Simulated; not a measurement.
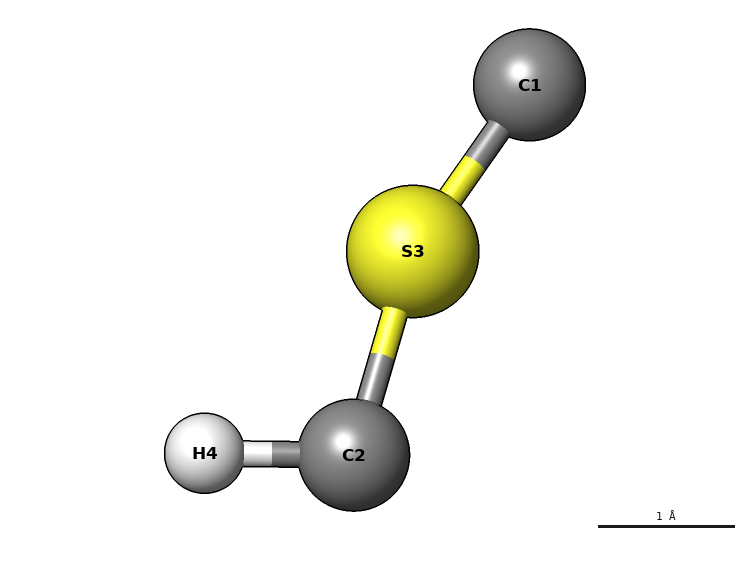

Orthographic view with a scale bar. The species has charge −1 and is a spin singlet. The geometry was computed by an optimisation with PBE0-D4/def2-TZVPD. No frequency run is at hand to confirm it as a minimum.

Reconstruct the coordinates (Å) as seen: x to the right, y up, z towards the viewer, origin at the mean of the atomic positions.

```xyz
4
C2HS
C    1.14   1.67  -0.55
C   -0.16  -1.06   0.31
S    0.28   0.44  -0.14
H   -1.26  -1.05   0.39
```

Run time: the PBE0-D4/def2-TZVPD run behind this (4 atoms in its input) took 11 s of wall time on 2 threads of Arm Neoverse V1. The host was shared, and the program was a development build.
